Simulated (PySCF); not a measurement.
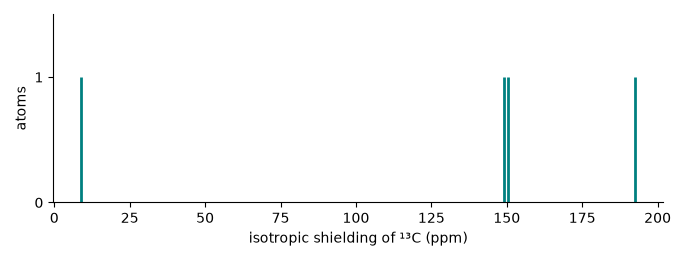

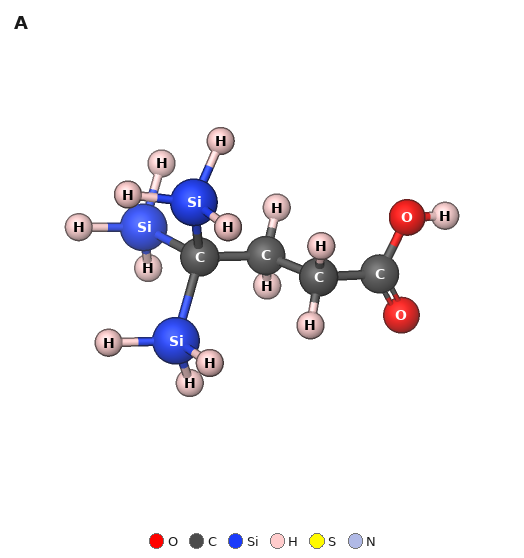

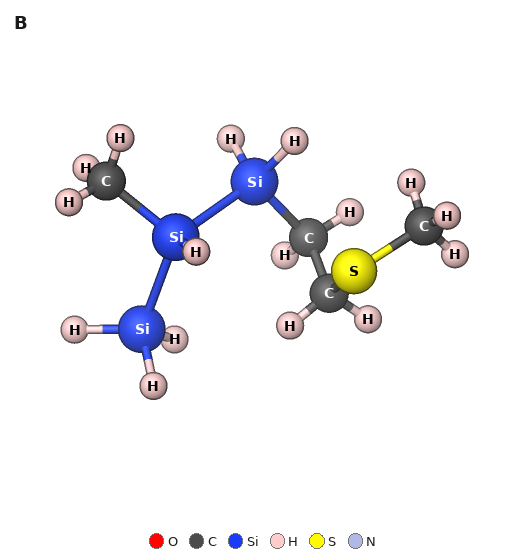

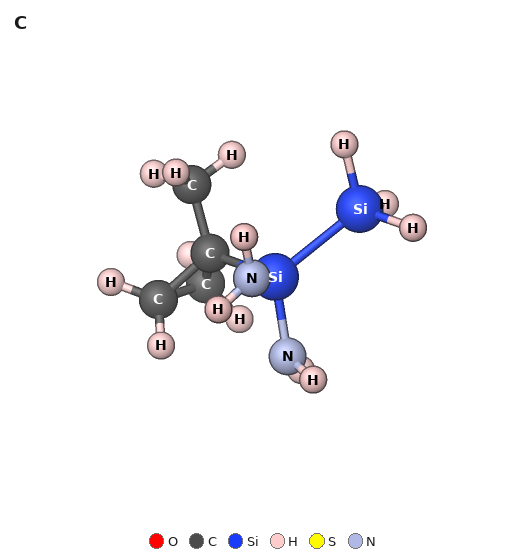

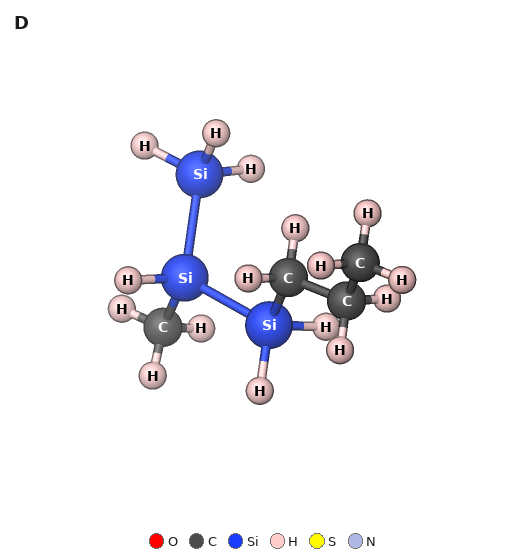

The sticks are computed shieldings of one of the molecules, for one fixed geometry (GFN2-xTB) with near-equal lines merged to their mean. Low shielding means a high chemical shift. Method: GIAO PBE0/pcSseg-1 NMR shielding, non-relativistic, gas phase (PySCF 2.14.0).

Match the spectrum to a structure.

Answer. A, `O=C(O)CCC([SiH3])([SiH3])[SiH3]`. Its 4 C atoms give lines at 8.8, 149.1, 150.4, 192.6 ppm.

The geometry is semi-empirical. Around Si such bond lengths and angles can be off by a tenth of an ångström or more and by several degrees, and values that hang on the shape move with them.

Cost: 4 timed runs behind this (PBE0/pcSseg-1 NMR shielding; inputs of 22 to 24 atoms) needed 78 s to 1.8 min of wall time each, on one thread of Arm Neoverse N1. The hosts were shared with other jobs.
